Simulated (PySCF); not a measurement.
## Electronic structure of C5H6 (SMILES C=C=C=CC) in real space

Input

```
{"job": {"kind": "nmr", "xc": "PBE0", "basis": "pcSseg-1", "pop": false}, "charge": 0, "multiplicity": 1}
C      2.594900    -0.792400     0.001100
C      1.363000    -0.358300    -0.141800
C      0.171100     0.026900    -0.031100
C     -1.114300     0.245100     0.082300
C     -2.171900    -0.809300     0.006700
H      3.444500    -0.140300     0.170600
H      2.771300    -1.829100    -0.039600
H     -1.434000     1.272500     0.273100
H     -2.916500    -0.611700     0.782300
H     -2.752100    -0.808200    -0.945800
H     -1.710400    -1.800400     0.048600
```

Launched as:

```sh
OMP_NUM_THREADS=1 python probes_run.py task.json out
```

Geometry: GFN2-xTB, MD frame at 250 fs, 300 K.

The calculation used PBE0/pcSseg-1, SCF density, gas phase, non-relativistic in PySCF 2.14.0.

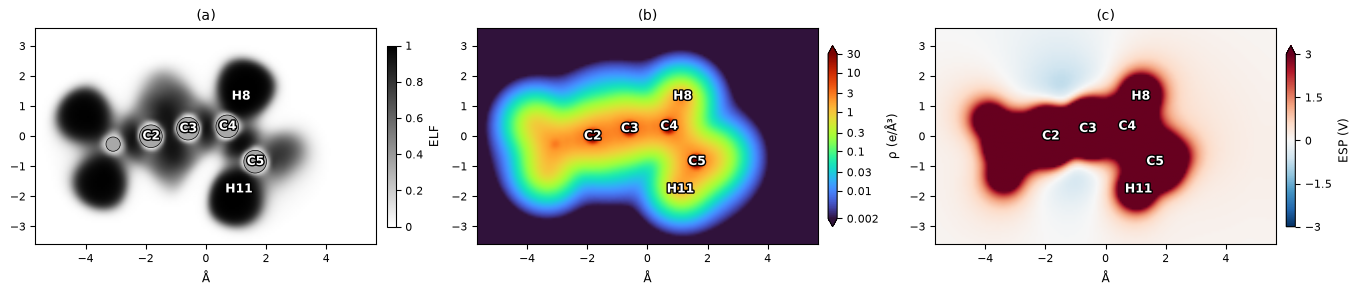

Figure 1. (a) electron localisation function; (b) electron density; (c) molecular electrostatic potential on the plane of atoms C3, C4 and C5. Grey discs cover the atomic cores in the ELF map.

Q: Read the bonding off the picture.

A: The plane passes through C and H nuclei.
C–C (1.26 Å): ρ at the midpoint is about 2.5 e/Å³; the ELF peaks at about 0.90 between the atoms (a multiple bond).
C–C (1.31 Å): the density is about 2.3 e/Å³ at the midpoint; the ELF peaks at about 0.95 between the atoms (a multiple bond).
In this plane, outside the dense part of the molecule, the potential is most negative (−0.8 V) near C3.

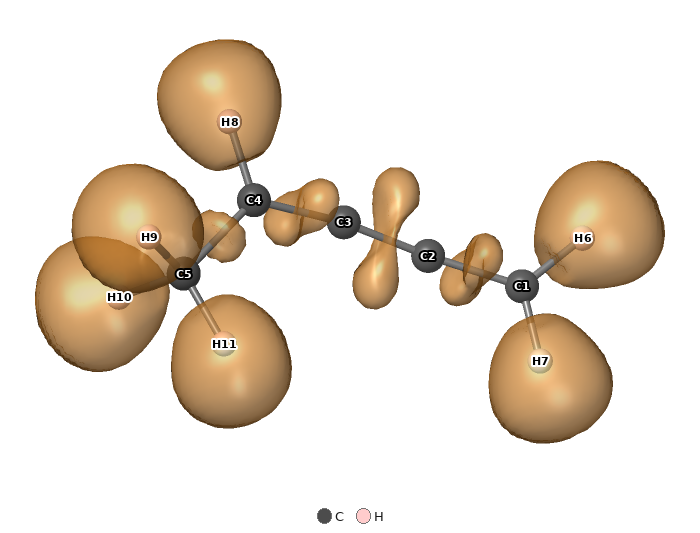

Figure 2. Isosurface of the electron localisation function at 0.85 (orange), seen at a tilt. Core shells and regions of very low density are left out.

Q: What do the ELF domains correspond to?

A: At this value the surface marks out four regions between bonded C–C atoms (shared pairs) and six regions around hydrogen nuclei.


 C–H (1.05 Å): the ELF climbs to about 1 towards the hydrogen, as it does in any bond to H; an ordinary covalent bond to hydrogen.

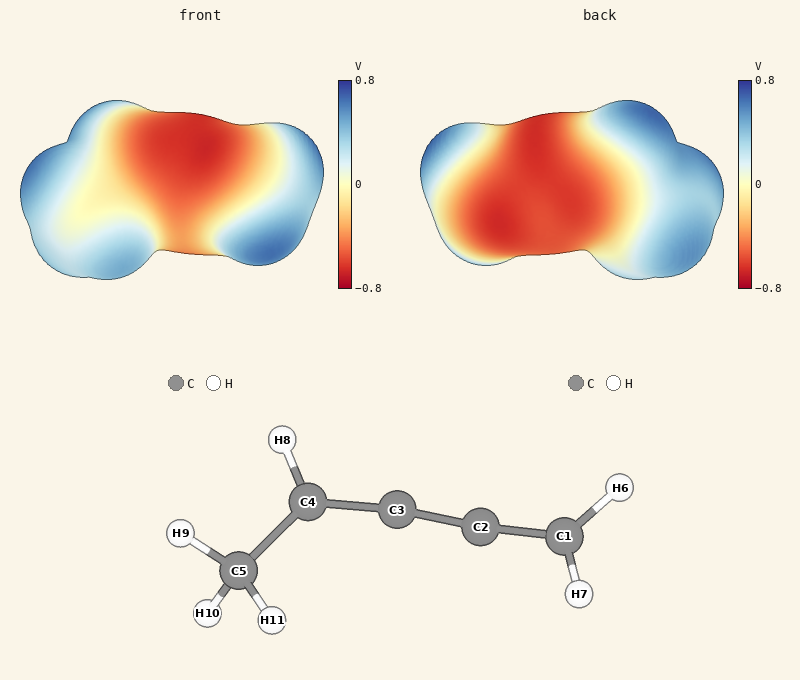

Figure 3. The electrostatic potential painted on the density surface at 0.001 e/bohr³, seen from the front and from behind; red is negative and blue positive. The bare structure is drawn below in the same view.

Q: Describe the electrostatic potential map.

A: The most negative region (about −0.7 V) lies over C1, C2 and C3, the most positive (about +0.7 V) over H6, H7, H8 and H9.

Q: What dipole moment does the calculation give?

A: Its dipole moment is 0.82 D.

The PBE0/pcSseg-1 NMR shielding run behind this (11 atoms in its input) needed 9 s of wall time on one thread of Arm Neoverse V1, with a peak memory of 0.51 GiB. The host was shared, so the time is rough.
